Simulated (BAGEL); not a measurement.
**CH4OZn (SMILES C[O][ZnH]): B3LYP/6-31G(d) (density fitting with qzvpp-jkfit, spherical functions)**

What is the energy change on altering one bond length of CH4OZn at B3LYP/6-31G* (density fitting with qzvpp-jkfit, spherical functions)? 

The results are computed with BAGEL 1.2.2.

5 further runs of the same task are left out: 4 that didn't finish, 1 set aside as unsound or not needed.

## 1. Starting point

CH4OZn has 7 atoms, charge 0, and is taken as a singlet. SMILES: `C[O][ZnH]`. The shape is that of a PBE0-D4/def2-TZVP optimisation.

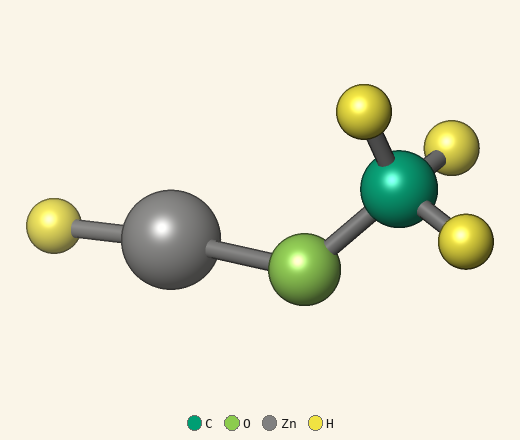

The structure, seen from a chosen angle (carbon teal, oxygen green, zinc grey, hydrogen yellow).

## 2. The energy at B3LYP/6-31G(d) (density fitting with qzvpp-jkfit, spherical functions)

File input.json:

```json
{ "bagel": [

{
  "title": "molecule",
  "basis": "6-31gs.json",
  "df_basis": "qzvpp-jkfit",
  "angstrom": true,
  "geometry": [
    { "atom": "C", "xyz": [      -0.725300,       0.742600,      -0.153800 ] },
    { "atom": "O", "xyz": [       0.030000,      -0.322900,      -0.646100 ] },
    { "atom": "Zn", "xyz": [       1.247400,      -1.326800,       0.154800 ] },
    { "atom": "H", "xyz": [      -1.371200,       1.123300,      -0.953700 ] },
    { "atom": "H", "xyz": [      -0.104100,       1.581700,       0.189700 ] },
    { "atom": "H", "xyz": [      -1.378300,       0.450700,       0.680600 ] },
    { "atom": "H", "xyz": [       2.301600,      -2.248700,       0.728500 ] }
  ]
},

{
  "title": "ks",
  "xc_func": "b3lyp"
},

{
  "title": "print",
  "file": "orbitals.molden",
  "orbitals": true
}

]}
```

The basis set 6-31G* is read from a file made from the Basis Set Exchange's data (not shown).

Command:

```bash
$ BAGEL_NUM_THREADS=1 BAGEL input.json > input.out
```

Output:

```text
* using 1 threads per process

  ===============================================================
  ===============================================================

  *** Geometry ***

  { "atom" : "C", "xyz" : [     -1.370618,      1.403311,     -0.290640 ] },
  { "atom" : "O", "xyz" : [      0.056692,     -0.610193,     -1.220952 ] },
  { "atom" : "Zn", "xyz" : [      2.357244,     -2.507289,      0.292530 ] },
  { "atom" : "H", "xyz" : [     -2.591192,      2.122729,     -1.802232 ] },
  { "atom" : "H", "xyz" : [     -0.196720,      2.988980,      0.358481 ] },
  { "atom" : "H", "xyz" : [     -2.604610,      0.851700,      1.286148 ] },
  { "atom" : "H", "xyz" : [      4.349394,     -4.249427,      1.376665 ] },

  Number of auxiliary basis functions:      488

  Since a DF basis is specified, we compute 2- and 3-index integrals:
    o Being stored without compression. Storage requirement is 0.019 GB

  Number of basis functions:       70
  Number of electrons      :       48

    * METHOD: MOLECULE                             0.42

  *** Kohn-Sham DFT ***

    * Removing 11092 points whose weight is below 1.00e-10
    * Grid points: 93250

  === Nuclear Repulsion ===
   165.7678019953

       - DIIS with orbital gradients will be used.

  === KS iteration (b3lyp / 6-31gs.json) ===
      0      -1808.27996898          0.11645696           0.42
      1      -1613.52513146          0.23005723           0.40
      2      -1744.25333641          0.12677077           0.40
      3      -1774.10910439          0.24660141           0.40
      4      -1811.12410306          0.19416435           0.40
      5      -1814.23804804          0.17896801           0.40
      6      -1815.43502088          0.17273094           0.40
      7      -1812.52865583          0.18290099           0.40
      8      -1808.81422137          0.16100207           0.41
      9      -1890.37762036          0.10036929           0.40
     10      -1890.39413072          0.12529428           0.40
     11      -1894.76177057          0.01392720           0.40
     12      -1894.77700247          0.01312262           0.40
     13      -1894.83056695          0.00121127           0.40
     14      -1894.83111061          0.00024008           0.40
     15      -1894.83111713          0.00023535           0.40
     16      -1894.83113495          0.00005802           0.40
     17      -1894.83113589          0.00001144           0.40
     18      -1894.83113592          0.00000143           0.41
     19      -1894.83113592          0.00000045           0.40
     20      -1894.83113592          0.00000014           0.40
     21      -1894.83113592          0.00000004           0.40
     22      -1894.83113592          0.00000003           0.41
     23      -1894.83113592          0.00000001           0.40
    * SCF iteration converged.

    * Permanent dipole moment:
           (   -0.078992,    -0.090264,    -0.399915) a.u.

    * METHOD: KS                                  10.27

    * METHOD: PRINT                                0.03

  ===============================================================
```

It took 11 s on 1 thread of Arm Neoverse N1, shared host; peak memory 0.35 GiB.

## 3. The distorted shape

File job.json:

```json
{ "bagel" : [

{
  "title" : "molecule",
  "basis" : "6-31gs.json",
  "df_basis" : "qzvpp-jkfit",
  "angstrom" : "true",
  "geometry" : [
    { "atom" : "C", "xyz" : [      -1.631683,       2.021232,       0.436975 ] },
    { "atom" : "O", "xyz" : [       0.030000,      -0.322900,      -0.646100 ] },
    { "atom" : "Zn", "xyz" : [       1.247400,      -1.326800,       0.154800 ] },
    { "atom" : "H", "xyz" : [      -2.277583,       2.401932,      -0.362925 ] },
    { "atom" : "H", "xyz" : [      -1.010483,       2.860332,       0.780475 ] },
    { "atom" : "H", "xyz" : [      -2.284683,       1.729332,       1.271375 ] },
    { "atom" : "H", "xyz" : [       2.301600,      -2.248700,       0.728500 ] }
  ]
},

{
  "title" : "ks",
  "xc_func" : "b3lyp",
  "charge" : 0
},

{
  "title" : "print",
  "file" : "orbitals.molden",
  "orbitals" : "true"
}

]}
```

The basis set 6-31G* is read from a file made from the Basis Set Exchange's data (not shown).

Command:

```bash
$ BAGEL_NUM_THREADS=1 BAGEL job.json > job.out
```

Output:

```text
* using 1 threads per process

  ===============================================================
  ===============================================================

  *** Geometry ***

  { "atom" : "C", "xyz" : [     -3.083434,      3.819575,      0.825763 ] },
  { "atom" : "O", "xyz" : [      0.056692,     -0.610193,     -1.220952 ] },
  { "atom" : "Zn", "xyz" : [      2.357244,     -2.507289,      0.292530 ] },
  { "atom" : "H", "xyz" : [     -4.304008,      4.538994,     -0.685829 ] },
  { "atom" : "H", "xyz" : [     -1.909536,      5.405244,      1.474884 ] },
  { "atom" : "H", "xyz" : [     -4.317425,      3.267964,      2.402551 ] },
  { "atom" : "H", "xyz" : [      4.349394,     -4.249427,      1.376665 ] },

  Number of auxiliary basis functions:      488

  Since a DF basis is specified, we compute 2- and 3-index integrals:
    o Being stored without compression. Storage requirement is 0.019 GB

  Number of basis functions:       70
  Number of electrons      :       48

    * METHOD: MOLECULE                             0.39

  *** Kohn-Sham DFT ***

    * Removing 9102 points whose weight is below 1.00e-10
    * Grid points: 95240

  === Nuclear Repulsion ===
   136.9225613187

       - DIIS with orbital gradients will be used.

  === KS iteration (b3lyp / 6-31gs.json) ===
      0      -1798.40541030          0.21647801           0.42
      1      -1601.66116652          0.18364940           0.40
      2      -1748.13386180          0.11588472           0.40
      3      -1821.17133458          0.14449473           0.41
      4      -1889.17371666          0.09312425           0.41
      5      -1835.75004897          0.13869121           0.40
      6      -1833.84355952          0.14230864           0.41
      7      -1826.10647039          0.18932749           0.40
      8      -1862.78606335          0.13263243           0.40
      9      -1885.06771564          0.07336475           0.40
     10      -1880.94772368          0.10194125           0.41
     11      -1893.79650245          0.04961077           0.40
     12      -1881.92049279          0.08876367           0.40
     13      -1893.46931103          0.06272457           0.40
     14      -1894.44692568          0.01682096           0.40
     15      -1893.99450118          0.02793136           0.40
     16      -1894.42030363          0.01981218           0.41
     17      -1894.40827038          0.02052734           0.40
     18      -1894.62135237          0.00348471           0.41
     19      -1894.62283851          0.00345815           0.41
     20      -1894.62589066          0.00218759           0.41
     21      -1894.62474813          0.00276371           0.41
     22      -1894.62754043          0.00085441           0.41
     23      -1894.62781498          0.00026926           0.41
     24      -1894.62784576          0.00007647           0.41
     25      -1894.62784830          0.00001934           0.40
     26      -1894.62784856          0.00000959           0.41
     27      -1894.62784862          0.00001059           0.41
     28      -1894.62784867          0.00000378           0.41
     29      -1894.62784868          0.00000156           0.41
     30      -1894.62784868          0.00000045           0.41
     31      -1894.62784868          0.00000018           0.41
     32      -1894.62784868          0.00000011           0.40
     33      -1894.62784868          0.00000003           0.41
     34      -1894.62784868          0.00000002           0.41
     35      -1894.62784868          0.00000001           0.41
     36      -1894.62784868          0.00000001           0.41
    * SCF iteration converged.

    * Permanent dipole moment:
           (    0.611663,    -0.977120,    -0.654942) a.u.

    * METHOD: KS                                  15.60

    * METHOD: PRINT                                0.03

  ===============================================================
```

Run time: 16 s. Hardware: 1 thread of Arm Neoverse N1, shared host; peak memory 0.35 GiB.

## 4. Results

Level: B3LYP/6-31G* (density fitting with qzvpp-jkfit, spherical functions).

| quantity | value |
| --- | --- |
| first shape: total energy | -1894.83114 Eh |
| first shape: dipole moment | 1.06 D |
| first shape: HOMO energy | -6.73 eV |
| first shape: LUMO energy | -0.46 eV |
| first shape: HOMO–LUMO gap | 6.27 eV |
| distorted shape: total energy | -1894.62785 Eh |
| distorted shape: dipole moment | 3.37 D |
| distorted shape: HOMO energy | -6.71 eV |
| distorted shape: LUMO energy | -4.84 eV |
| distorted shape: HOMO–LUMO gap | 1.87 eV |
| energy change with the C1–O2 bond stretched from 1.396 to 3.071 Å | 5.532 eV |

One bond (distorted shape) is far stretched, which a spin-restricted single reference describes badly; a broken-symmetry solution may lie lower. With the C1–O2 bond stretched from 1.396 to 3.071 Å the energy rises by 5.53 eV (128 kcal/mol). The first shape isn't relaxed at this level, so the change isn't measured from a minimum. A restricted reference can't describe the breaking bond well at this length.
